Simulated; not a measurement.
## KBiO3 (model cell, started as cubic perovskite with Bi in the octahedra): following an unstable mode

Aim: this structure of KBiO3 (model cell, started as cubic perovskite with Bi in the octahedra) is to be tested for unstable modes, and one is followed downhill.

Main program and level: unnamed code; DFT PBEsol, scalar-relativistic, plane waves, PAW; PAW set soft_1.

The structure was built from a prototype and need not be the compound's stable phase.

## (1) The starting structure

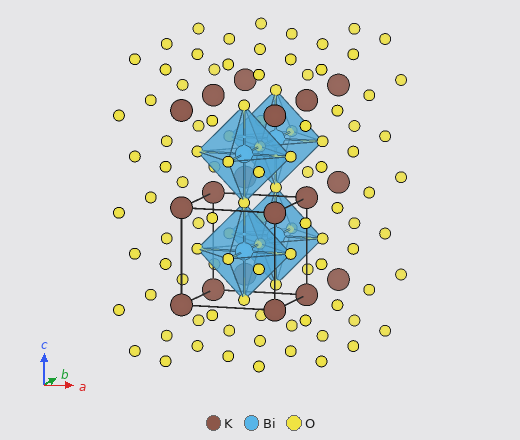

Start, viewed slightly off an axis; potassium brown, bismuth blue, oxygen yellow. 1×2×2 cells are drawn. Some periodic images of atoms are drawn too.

## (2) Response at finite wavevector

The cell comes from relaxations at this level that are not shown. Stability and thermal properties need the whole zone. Linear response on a 4×4×4 q mesh gives force constants as far as a supercell of that size would.

File input.yaml:

```yaml
crystal:
  lattice:
    - [4.2031162942, 0.0, 0.0]
    - [0.0, 4.2031162942, 0.0]
    - [0.0, 0.0, 4.2031162942]
  atoms:
    - { symbol: K, position: [0.0, 0.0, 0.0] }
    - { symbol: Bi, position: [0.5, 0.5, 0.5] }
    - { symbol: O, position: [0.5, 0.5, 0.0] }
    - { symbol: O, position: [0.5, 0.0, 0.5] }
    - { symbol: O, position: [0.0, 0.5, 0.5] }
kpoints:
  mp_grid: { grid: [8, 8, 8] }
hamiltonian:
  xc: pbesol
  pseudopotentials: { kind: paw, paw: { folder: soft_1 }, xc_functional: pbe }
scf:
  occupations: { method: methfessel_paxton, width: 0.2 }
output:
  eigenvalues: true
phonons:
  method: dfpt
  qmesh: [4, 4, 4]
  temperatures: { t_max: 1000, t_step: 50 }
  qpath:
    path:
      - [[0.0, 0.0, 0.0], [0.0, 0.5, 0.0], [0.5, 0.5, 0.0], [0.0, 0.0, 0.0], [0.5, 0.5, 0.5], [0.0, 0.5, 0.0]]
      - [[0.5, 0.5, 0.5], [0.5, 0.5, 0.0]]
    npoints: 10
```

Command:

```bash
dft run input.yaml --threads 4 --pin off --max-ram 16384MiB --backend cpu --events-out ev --progress --plain --runs-dir out
```

Numbers of over 12 decimals in the logs are rounded to 6 here.

The program printed:

```text
Engine: dft, aarch64-unknown-linux-gnu
Pseudopotentials: kind: paw
Pseudopotential: K, paw, valence charge 9, recommended cutoff 420 eV (normal), soft_1/K.paw
Pseudopotential: Bi, paw, valence charge 15, recommended cutoff 420 eV (normal), soft_1/Bi.paw
Pseudopotential: O, paw, valence charge 6, recommended cutoff 420 eV (normal), soft_1/O.paw
Functional definition: PBEsol
  exchange = pbesol_x
  correlation = pbesol_c
Crystal: 5 atoms, lattice volume = 74.253 Å³
Basis set: ecut = 420 eV, 1419 PW (Γ), exchange–correlation on 60×60×60 points (8 copies of the dense FFT grid, shifted against one another)
Bands: 26, of which v1, the nominal top of the filled ones, is band 21 counted from 1 (20 counted from 0)
Symmetry: 48 space group operations
k-points: 35 of 512
Non-local potential: K, projectors of the file, l = 0: 3, l = 1: 2, l = 2: 2
Non-local potential: Bi, projectors of the file, l = 0: 2, l = 1: 2, l = 2: 2, l = 3: 1
Non-local potential: O, projectors of the file, l = 0: 2, l = 1: 2, l = 2: 1
PAW form: soft (Blöchl's): semilocal exchange-correlation on the pseudo side does not see the compensation charge
PAW frozen core: K, regenerated for the run's functional, and the local potential with it (the file was generated under x = pbe(κ = 0.804, μ = 0.219515), c = pbe(β = 0.066725))
PAW frozen core: Bi, regenerated for the run's functional, and the local potential with it (the file was generated under x = pbe(κ = 0.804, μ = 0.219515), c = pbe(β = 0.066725))
PAW frozen core: O, regenerated for the run's functional, and the local potential with it (the file was generated under x = pbe(κ = 0.804, μ = 0.219515), c = pbe(β = 0.066725))
PAW one-centre angular grid: K, 110 points (default); XC on 64 Gauss nodes
PAW one-centre angular grid: Bi, 590 points (default); XC on 64 Gauss nodes
PAW one-centre angular grid: O, 110 points (default); XC on 64 Gauss nodes
Initial density: superposition of atomic densities (chi_scale 0.1, normalization cell, long waves kept (reshape's long-wave potential 0.00 eV rms))
Initial wavefunctions: pseudopotential atomic-orbital guess
Functional: x = pbesol(κ = 0.804, μ = 0.123457), c = pbesol(β = 0.046)
SCF iter   1: F=—  HF=-15442.248952 eV  |F-HF|=—  |Δ(HF+E_count)|=         —  Δρ=6.09e-2  dr2=2.82e0  ethr=3.10e-3  ⟨swp⟩=5.5  Hψ=4237  notcnv=0
preconditioner: auto → Kerker (q_TF=auto, 2.481 Å⁻¹)  [metal: Δε(μ)=0.042 eV  Ē_g=17.390 eV  σ=0.200 eV  W_gap=0.17  n_scr=18 (ndim 8)  ℏωp=27.3 eV  f_vac=0.000  D(μ)=1.74/eV (n_scr^D=6)]
SCF iter   2: F=—  HF=-15441.640505 eV  |F-HF|=—  |Δ(HF+E_count)|=   6.08e-1  S|Δr|=    0.00e0  Δρ=3.46e-2  dr2=1.32e0  ethr=3.10e-3  ⟨swp⟩=2.1  Hψ=1458  notcnv=0  defer=28
SCF iter   3: F=—  HF=-15441.118084 eV  |F-HF|=—  |Δ(HF+E_count)|=   5.22e-1  S|Δr|=    0.00e0  Δρ=9.30e-3  dr2=1.81e-1  ethr=3.10e-3  ⟨swp⟩=3.2  Hψ=2010  notcnv=0  defer=28
SCF iter   4: F=—  HF=-15441.041006 eV  |F-HF|=—  |Δ(HF+E_count)|=   7.71e-2  S|Δr|=    0.00e0  Δρ=4.07e-3  dr2=2.54e-2  ethr=4.31e-4  ⟨swp⟩=2.5  Hψ=1387  notcnv=0  defer=26
SCF iter   5: F=—  HF=-15441.032849 eV  |F-HF|=—  |Δ(HF+E_count)|=   8.16e-3  S|Δr|=    0.00e0  Δρ=1.32e-3  dr2=2.00e-3  ethr=6.06e-5  ⟨swp⟩=2.1  Hψ=1261  notcnv=0  defer=26
SCF iter   6: F=—  HF=-15441.033432 eV  |F-HF|=—  |Δ(HF+E_count)|=   5.84e-4  S|Δr|=    0.00e0  Δρ=2.43e-4  dr2=4.31e-5  ethr=4.76e-6  ⟨swp⟩=2.0  Hψ=1297  notcnv=0  defer=26
SCF iter   7: F=—  HF=-15441.033510 eV  |F-HF|=—  |Δ(HF+E_count)|=   7.71e-5  S|Δr|=    0.00e0  Δρ=6.30e-5  dr2=3.19e-6  ethr=1.03e-7  ⟨swp⟩=2.9  Hψ=1664  notcnv=0  defer=26
SCF iter   8: F=—  HF=-15441.033520 eV  |F-HF|=—  |Δ(HF+E_count)|=   1.01e-5  S|Δr|=    0.00e0  Δρ=2.15e-5  dr2=4.24e-7  ethr=7.60e-9  ⟨swp⟩=2.4  Hψ=1560  notcnv=0  defer=24
SCF iter   9: F=—  HF=-15441.033521 eV  |F-HF|=—  |Δ(HF+E_count)|=   9.30e-7  S|Δr|=    0.00e0  Δρ=5.43e-6  dr2=2.79e-8  ethr=1.01e-9  ⟨swp⟩=2.3  Hψ=1510  notcnv=0  defer=24
SCF iter  10: F=—  HF=-15441.033521 eV  |F-HF|=—  |Δ(HF+E_count)|=   1.64e-8  S|Δr|=    0.00e0  Δρ=1.07e-6  dr2=6.56e-10  ethr=6.64e-11  ⟨swp⟩=2.3  Hψ=1613  notcnv=0  defer=24
SCF iter  11: F=—  HF=-15441.033521 eV  |F-HF|=—  |Δ(HF+E_count)|=  6.04e-10  S|Δr|=    0.00e0  Δρ=2.08e-7  dr2=2.03e-11  ethr=1.56e-12  ⟨swp⟩=2.0  Hψ=1601  notcnv=0  defer=24
SCF iter  12: F=-15441.033521 eV  HF=-15441.033521 eV  |F-HF|=5.46e-12  |Δ(HF+E_count)|=  6.00e-11  S|Δr|=    0.00e0  Δρ=5.29e-8  dr2=1.44e-12  ethr=1.00e-12  ⟨swp⟩=11.1  Hψ=4733  notcnv=0
SCF 1 converged in 12 iterations: F = -15441.033521 eV  dr2 = 1.44e-12
  greatest PAW one-centre occupation: 0.993 electrons in one spin orbital (limit 2), on the Bi atom at site 1 (counted from 0), in its partial waves of l = 2
Initial density: read from a saved state, or passed on in memory by an earlier SCF of this step, an earlier step, the calling program or the single point that the run made first
iter 1 solved again at ethr=2.23e-8 eV; its pass at ethr=3.10e-3 eV (dr2=9.35e-6 eV) is discarded
SCF iter   1: F=—  HF=-15441.033523 eV  |F-HF|=—  |Δ(HF+E_count)|=         —  Δρ=4.14e-7  dr2=7.69e-11  ethr=2.23e-8  ⟨swp⟩=3.8  Hψ=7232  notcnv=0
eigensolver tolerance schedule: the retry pair's looser diagonalisation over-reported the residual by 121474.55 of it (diagonalisation noise at 6.82 of the residual, at the tolerance the schedule requests for it); recorded, not acted on — ethr = c·dr2/N_el stays at c = 1.0e-1
preconditioner: auto → LDOS  [metal: Δε(μ)=0.052 eV  Ē_g=18.650 eV  σ=0.200 eV  W_gap=0.22  n_scr=18 (ndim 8)  ℏωp=27.9 eV  f_vac=0.023  D(μ)=2.36/eV (n_scr^D=18)  β→1.0]
SCF iter   2: F=—  HF=-15441.033521 eV  |F-HF|=—  |Δ(HF+E_count)|=   1.99e-6  S|Δr|=    0.00e0  Δρ=5.74e-7  dr2=1.48e-10  ethr=1.00e-12  ⟨swp⟩=3.4  Hψ=1974  notcnv=0
SCF iter   3: F=—  HF=-15441.033521 eV  |F-HF|=—  |Δ(HF+E_count)|=  3.64e-11  S|Δr|=    0.00e0  Δρ=2.59e-7  dr2=3.01e-11  ethr=1.00e-12  ⟨swp⟩=1.0  Hψ=910  notcnv=0
SCF iter   4: F=—  HF=-15441.033521 eV  |F-HF|=—  |Δ(HF+E_count)|=  1.82e-12  S|Δr|=    0.00e0  Δρ=1.82e-7  dr2=1.53e-11  ethr=1.00e-12  ⟨swp⟩=1.0  Hψ=910  notcnv=0
SCF iter   5: F=-15441.033521 eV  HF=-15441.033521 eV  |F-HF|=1.82e-12  |Δ(HF+E_count)|=    0.00e0  S|Δr|=    0.00e0  Δρ=6.85e-8  dr2=2.14e-12  ethr=1.00e-12  ⟨swp⟩=2.8  Hψ=1901  notcnv=0
SCF 2 converged in 5 iterations: F = -15441.033521 eV  dr2 = 2.14e-12
phonons: the bands overlap, so this run is a metal and interpolates without the dipole-dipole term. If the crystal is really an insulator or semiconductor, its LO-TO splitting is missing
NSCF: frozen V_eff on 35 k-points
NSCF: frozen V_eff on 125 k-points
DFPT response loops at q = (0, 0, 0) (fractional): preconditioner auto → Kerker (q_TF=auto, 2.481 Å⁻¹) (partly filled bands, converged f_vac=0.023); β = 1.00, the filter's whole step (`scf.mixing.beta` (0.50) is not read by the response loops under this deck's `scf.mixing.preconditioner`; to damp them name `kerker` or `kerker_dos`, under which they read `scf.mixing.beta`, and type it under 1.00, their step now; both keys bind the ground state too); Broyden in place of MSR1
NSCF: frozen V_eff on 400 k-points
DFPT response loops at q = (0, 0, 0.25) (fractional): mixed as the last ones told, above
NSCF: frozen V_eff on 250 k-points
DFPT response loops at q = (0, 0, -0.5) (fractional): mixed as the last ones told, above
NSCF: frozen V_eff on 640 k-points
DFPT response loops at q = (0, 0.25, 0.25) (fractional): mixed as the last ones told, above
NSCF: frozen V_eff on 400 k-points
DFPT response loops at q = (0, 0.25, -0.5) (fractional): mixed as the last ones told, above
NSCF: frozen V_eff on 250 k-points
DFPT response loops at q = (0, -0.5, -0.5) (fractional): mixed as the last ones told, above
NSCF: frozen V_eff on 1024 k-points
DFPT response loops at q = (0.25, 0.25, 0.25) (fractional): mixed as the last ones told, above
NSCF: frozen V_eff on 640 k-points
DFPT response loops at q = (0.25, 0.25, -0.5) (fractional): mixed as the last ones told, above
NSCF: frozen V_eff on 400 k-points
DFPT response loops at q = (0.25, -0.5, -0.5) (fractional): mixed as the last ones told, above
NSCF: frozen V_eff on 250 k-points
DFPT response loops at q = (-0.5, -0.5, -0.5) (fractional): mixed as the last ones told, above
SCF converged after 12 iterations
Stability not checked: this state was not tested for a lower state beside it, because cold or Methfessel-Paxton smearing, or corrected tetrahedra, fill the levels in a way that the test cannot read (fill_not_monotonic; see scf.lower_state_search)
Free energy (F): -15441.033521 eV
Harris-Foulkes:  -15441.033521 eV  (|F-HF|=5.46e-12)
Internal energy: -15441.030039 eV  (E = F + TS)
E sigma→0 (E₀):  -15441.032650 eV
Entropy (-TS):   -0.003482 eV (-0.696 meV/atom)
Fermi energy:    7.032246 eV
--- Per-component energies (eV) ---
  E_band       = -187.678976
  E_kinetic    = 1011.294973
  E_local      = -2816.506326  (includes V_loc(G=0)·N_el)
  E_nonlocal   = 586.818886
  E_hartree    = 1026.696765
  E_xc         = -492.650057
  E_vxc        = -563.293937  (∫ρ·V_xc dr)
  E_paw        = -11746.391600  (= ΣΔE_a)
  E_vpaw       = -459.388698  (= ΣTr[D̂ρ^β])
  E_aug_tail   = 0.002566  (compensation charges beyond the density's cutoff)
  E_ewald      = -3010.598790
  E_core_change = 0.303543  (= ΣΔE_core)
  E_smearing   = -0.003482  (= −TS)
  E_closure    = 0.000000  (closes the sum)
  Σ components = -15441.033521   (vs F -15441.033521, Δ=0.00e0)
--- Band table (eV; the first three rows and the last of 35) ---
  k-point 0: bands = [... 17 lower, 6.1580, 6.1580, 6.1835, 6.1835, 6.1835, 13.6273, 14.9932, 14.9932, ... 1 higher]
  k-point 1: bands = [... 17 lower, 6.1454, 6.1454, 6.1608, 6.1608, 6.2609, 13.8644, 15.1464, 15.1628, ... 1 higher]
  k-point 2: bands = [... 17 lower, 6.1047, 6.1047, 6.1170, 6.1170, 6.9670, 14.4301, 15.5685, 15.5876, ... 1 higher]
  k-point 34: bands = [... 17 lower, 6.0490, 7.0896, 7.0896, 7.0896, 12.3380, 12.3380, 12.3380, 12.6103, ... 1 higher]
--- Phonons (Γ-DFPT): 4 representative perturbations + reference (Σ response iterations 13) ---
  ASR residual: 2.781e-5 → 0.000e0 eV/Å²; symmetrization residual: 5.164e-6 eV/Å²
  ASR residual per site (eV/Å²): 1.26e-5 5.23e-6 2.78e-5 2.78e-5 2.78e-5
  Γ frequencies (cm⁻¹): 0.00 0.00 0.00 101.95 101.95 101.95 120.11 120.11 120.11 131.11 131.11 131.11 548.70 548.70 548.70
--- Phonons (arbitrary-q DFPT): 10 irreducible q on the 4×4×4 mesh ---
  q = [0.0000, 0.0000, 0.0000] (star 1, of the zone-centre solve; hermiticity 6.21e-7, symmetrization 2.20e-13): -0.00 0.00 0.00 101.95 101.95 101.95 120.11 120.11 120.11 131.11 131.11 131.11 548.70 548.70 548.70
  q = [0.0000, 0.0000, 0.2500] (star 6, 9 solved perturbations in 1560 linear systems a pass and spin channel, the states on 200 of 512 k-point pairs; hermiticity 8.36e-7, symmetrization 1.74e-13): 50.41 50.41 89.08 104.74 109.33 109.33 121.96 121.96 126.99 126.99 137.46 154.98 543.16 554.71 554.71
  q = [0.0000, 0.0000, -0.5000] (star 3, 9 solved perturbations in 975 linear systems a pass and spin channel, the states on 125 of 512 k-point pairs; hermiticity 2.15e-7, symmetrization 1.01e-12): 72.14 72.14 80.79 116.92 116.92 121.31 121.31 121.73 121.73 132.13 151.19 194.12 495.32 560.55 560.55
  q = [0.0000, 0.2500, 0.2500] (star 12, 9 solved perturbations in 2460 linear systems a pass and spin channel, the states on 320 of 512 k-point pairs; hermiticity 5.63e-7, symmetrization 1.70e-13): -80.94 69.91 98.56 101.19 111.85 115.62 121.29 124.45 126.97 141.15 158.98 203.49 502.02 560.85 577.31
  q = [0.0000, 0.2500, -0.5000] (star 12, 15 solved perturbations on 200 of 512 k-point pairs; hermiticity 7.77e-7, symmetrization 1.65e-14): -116.79 84.80 104.30 104.68 112.75 117.05 124.78 124.86 126.08 159.86 187.11 235.19 476.69 567.10 591.31
  q = [0.0000, -0.5000, -0.5000] (star 3, 9 solved perturbations in 975 linear systems a pass and spin channel, the states on 125 of 512 k-point pairs; hermiticity 4.56e-7, symmetrization 1.44e-13): -136.82 92.84 92.84 93.41 116.71 125.42 125.42 129.80 129.80 197.00 197.00 261.73 436.36 573.69 622.34
  q = [0.2500, 0.2500, 0.2500] (star 8, 4 solved perturbations in 1376 linear systems a pass and spin channel, the states on 512 of 512 k-point pairs; hermiticity 4.15e-7, symmetrization 6.33e-13): -92.93 -65.00 -65.00 109.47 109.47 112.67 143.49 151.14 151.14 183.13 183.13 213.40 505.87 505.87 606.95
  q = [0.2500, 0.2500, -0.5000] (star 12, 9 solved perturbations in 2460 linear systems a pass and spin channel, the states on 320 of 512 k-point pairs; hermiticity 6.15e-7, symmetrization 1.23e-13): -119.96 -109.42 -71.74 110.53 114.60 123.61 144.63 155.73 184.33 189.94 207.51 237.25 473.29 510.83 630.10
  q = [0.2500, -0.5000, -0.5000] (star 6, 9 solved perturbations in 1560 linear systems a pass and spin channel, the states on 200 of 512 k-point pairs; hermiticity 4.73e-7, symmetrization 5.32e-14): -137.82 -114.19 -114.19 120.54 120.54 122.76 148.16 187.03 187.03 215.47 215.47 250.58 435.85 502.10 643.74
  q = [-0.5000, -0.5000, -0.5000] (star 1, 4 solved perturbations in 350 linear systems a pass and spin channel, the states on 125 of 512 k-point pairs; hermiticity 1.40e-7, symmetrization 1.88e-12): -138.59 -138.59 -138.59 128.34 128.34 128.34 187.72 187.72 187.72 239.38 239.38 239.38 434.22 434.22 650.72
  sum rule: each row above includes the acoustic sum rule's correction from the zone centre's row sums; it moved no ω² by more than (0.69 cm⁻¹)²
  mesh force constants: q→R imaginary residual 6.61e-19; ASR residual 2.781e-5 → 0.000e0 eV/Å²; symmetrization residual 1.066e-14 eV/Å²
  interpolated dispersion: 62 rows × 15 modes
  density of states and harmonic sums: on the 16×16×16 q-mesh, interpolated from the force constants of a 4×4×4 supercell (no non-analytic term)
  largest difference from the sums on the solved wave vectors: F 4.55e-2 eV, S 5.41e-5 and C_V 1.65e-5 eV/K
  zero-point energy: 0.188792 eV/cell   skipped modes (ω ≤ 0): 260, of them read as no rigid motion or as one in doubt: 257 (1.634e0 modes/cell left out, lowest -138.59 cm⁻¹)   left out of the sums: 1.09e-1 of the cell's modes: C_V's classical limit lies that fraction below 3 k_B per atom; for a crystal, a wire or a layer, F and S can be off by more, and a phonons.interpolated_qmesh denser along its periods is the remedy for the sampling
```

It took 10 min on 4 threads of Arm Neoverse V2, shared host; peak memory 2.5 GiB; 40 min of CPU time.

Reading the cycles: dr2 is the Hartree energy of the density residual (eV), the measure of convergence; HF is the Harris–Foulkes estimate of the energy, which meets the free energy F at convergence.

Numbers from this step:

| Quantity | Value |
| --- | --- |
| volume per atom | 14.85 Å³ |
| gap on the k-mesh | 0 eV |
| sum-rule residual before enforcement | 2.78e-5 eV/Å² |
| lowest frequency on the path | -138.6 cm⁻¹ |
| point group | m-3m |
| highest frequency on the path or at a solved wavevector | 650.7 cm⁻¹ |
| highest optical mode at the zone centre (no LO-TO term) | 548.7 cm⁻¹ |
| lowest optical zone-centre mode | 102.0 cm⁻¹ |
| lowest mode on the q mesh (acoustic modes at Γ apart) | -138.6 cm⁻¹ |

Frequencies (cm⁻¹) solved at each irreducible wavevector; negative means imaginary. Frequencies by wavevector, by row:

```
q in reciprocal lattice units  star  mode 1  mode 2  mode 3  mode 4  mode 13  mode 14  mode 15
                        0 0 0     1       0       0       0     102    548.7    548.7    548.7
                     0 0 0.25     6    50.4    50.4    89.1   104.7    543.2    554.7    554.7
                     0 0 -0.5     3    72.1    72.1    80.8   116.9    495.3    560.5    560.5
                  0 0.25 0.25    12   -80.9    69.9    98.6   101.2      502    560.9    577.3
                  0 0.25 -0.5    12  -116.8    84.8   104.3   104.7    476.7    567.1    591.3
                  0 -0.5 -0.5     3  -136.8    92.8    92.8    93.4    436.4    573.7    622.3
               0.25 0.25 0.25     8   -92.9     -65     -65   109.5    505.9    505.9      607
               0.25 0.25 -0.5    12    -120  -109.4   -71.7   110.5    473.3    510.8    630.1
               0.25 -0.5 -0.5     6  -137.8  -114.2  -114.2   120.5    435.9    502.1    643.7
               -0.5 -0.5 -0.5     1  -138.6  -138.6  -138.6   128.3    434.2    434.2    650.7
```

Interpolated from a 4×4×4 q mesh. The phonon branches at the labelled points (cm⁻¹):

```csv
point,branch 1,branch 2,branch 3,branch 4,branch 12,branch 13,branch 14,branch 15
Γ,0,0,0,102,131,549,549,549
X,72,72,81,117,194,495,560,560
M,-137,93,93,93,262,436,574,622
Γ,0,0,0,102,131,549,549,549
R,-139,-139,-139,128,239,434,434,651
X,72,72,81,117,194,495,560,560
jump to R,-139,-139,-139,128,239,434,434,651
M,-137,93,93,93,262,436,574,622
```

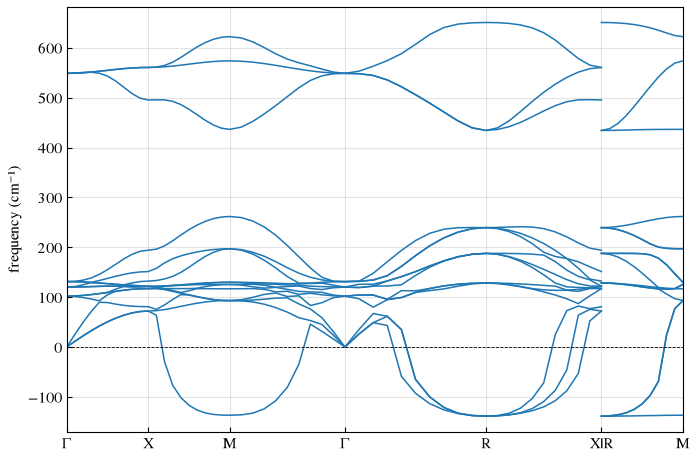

Phonon branches along the path.

Symmetry leaves 10 wavevectors to solve. The lowest mode among them, the acoustic zeros apart, lies at q = (-0.5, -0.5, -0.5) and is imaginary, 138.6i cm⁻¹, so the energy falls along it.

[end of part 1 of 3]

[Logs are printed without paths, hosts, clocks, repeated set-up lines and the standing remarks that a program may print on its own settings, such as how far it seeks lower states.]

[Hosts, paths, dates, database ids (printed as entryN), source tags and the programs' standing remarks are cut or masked in the printed files.]
